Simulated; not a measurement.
BH4OSi (SMILES [O]B[SiH3]) (doublet)

Input

```
crystal:
  periodic: [false, false, false]
  atoms:
    - { symbol: O, position_ang: [-1.65842, -1.08178, 0.55302] }
    - { symbol: B, position_ang: [-0.48769, -1.19759, 0.20393] }
    - { symbol: Si, position_ang: [0.33647, 0.76507, -0.13578] }
    - { symbol: H, position_ang: [0.3116, -2.031, -0.003] }
    - { symbol: H, position_ang: [1.74779, 0.6717, -0.51883] }
    - { symbol: H, position_ang: [0.19538, 1.50726, 1.11372] }
    - { symbol: H, position_ang: [-0.44513, 1.36635, -1.21306] }
magnetization:
  spin_polarized: true
  initial_magnetization: 1
basis:
  gaussian: { orbitals: def2-SVP }
hamiltonian:
  xc: pbe
  dispersion: d4
relax:
  f_tol: 0.02
  max_steps: 40
output:
  orbitals: {}
```

Run with:

```sh
dft run input.yaml --threads 1 --pin off --max-ram 2048MiB --backend cpu --events-out ev --progress --plain --runs-dir out
```

The fields are those of the relaxed geometry.

Computed with UKS PBE-D4/def2-SVP.

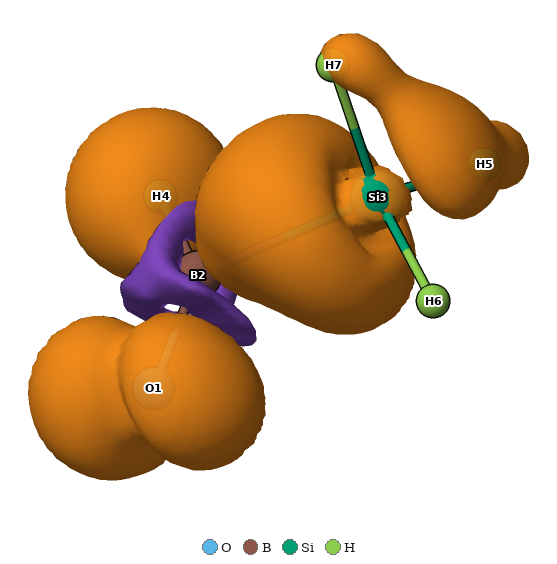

Figure 1. Isosurfaces of the spin density at +0.015 (orange) and −0.015 e/Å³ (purple), seen at an oblique angle.

Which atoms carry the spin?

The unpaired spin (1 electron) lies mostly on O1 (about 0.5), Si3 (about 0.3), B2 (about 0.1) and H4 (about 0.1), in electrons by Hirshfeld's partition.

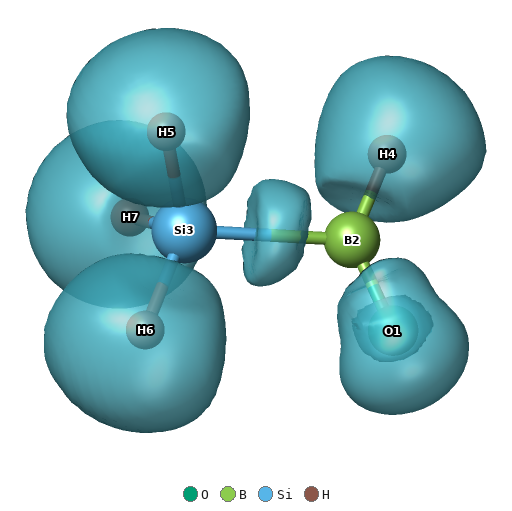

Figure 2. Isosurface of the ELF at 0.75 (cyan), seen at a tilt. Core shells and regions of very low density are left out.

Identify the bonds, lone pairs and shells in this picture.

At this value the surface marks out one region between bonded B–Si atoms (shared pairs), four regions around hydrogen nuclei and one region on O in which the atom's valence shell and bonds are merged. Along the contacts the grid gives the following. B–O (1.26 Å): the ELF peaks at about 0.90 between the atoms: a polar covalent bond. Si–B (2.12 Å): the ELF peaks at about 0.95 between the atoms, as expected for a shared electron pair.

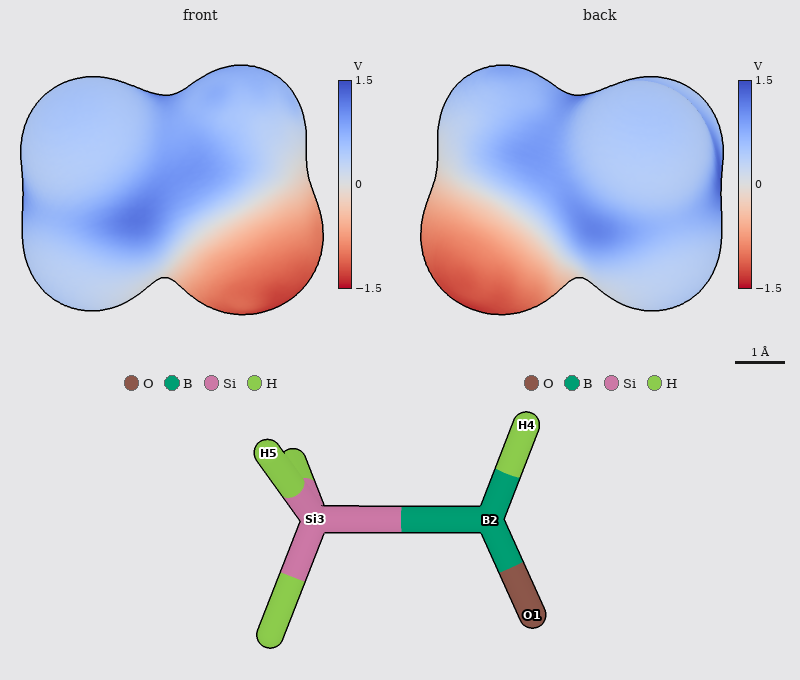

Figure 3. The molecular electrostatic potential painted on the density surface at 0.002 e/bohr³, seen from the front and from behind; red is negative and blue positive. The bare structure is drawn below in the same view.

Where is the surface potential most negative and most positive?

The most negative region (about −1.3 V, or −30 kcal/mol for a unit charge) lies over O1, the most positive (about +1.3 V, or +30 kcal/mol for a unit charge) over Si3. O1 is a likely acceptor of a hydrogen bond.

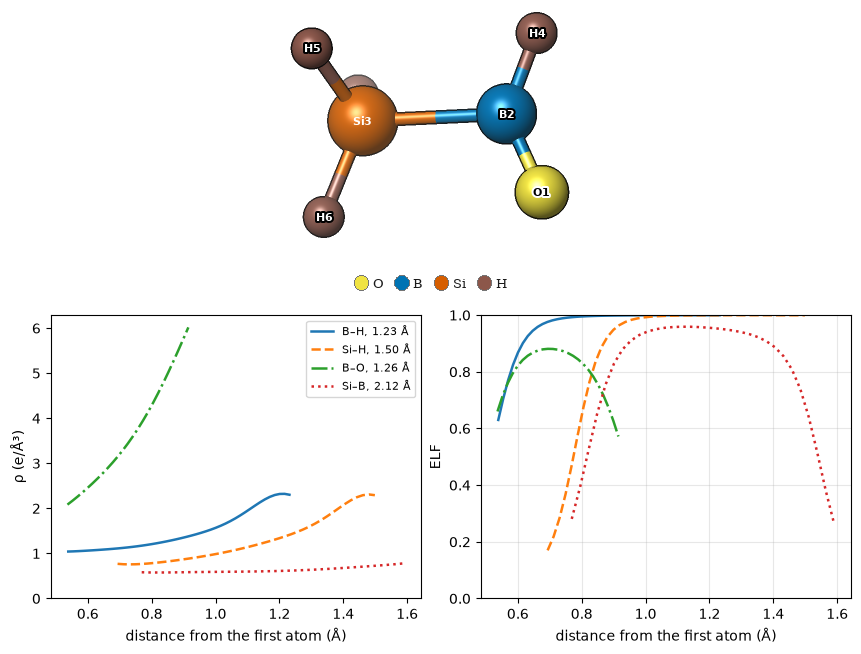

Figure 4. Total electron density and electron localisation function along straight lines between neighbouring atoms. The curves leave out the atomic cores. The structure is drawn too.

Compare the contacts.

B–H (1.23 Å): ρ at the midpoint is about 1.1 e/Å³; the ELF climbs to about 1 towards the hydrogen, as it does in any bond to H: an ordinary covalent bond to hydrogen.
Si–H (1.50 Å): ρ is about 0.76 e/Å³ halfway; the ELF climbs to about 1 towards the hydrogen.
B–O (1.26 Å): the density is about 2.7 e/Å³ at the midpoint; the ELF peaks at about 0.90 between the atoms; a polar covalent bond.
Si–B (2.12 Å): ρ is about 0.59 e/Å³ halfway; the ELF peaks at about 0.95 between the atoms; localised, covalent bonding.

Run time: the PBE-D4/def2-SVP relaxation behind this (7 atoms in its input) took 58 s (wall time) on one thread of Arm Neoverse V1, with a peak memory of 0.14 GiB. The host was shared, so the time is rough. The program was a development build.
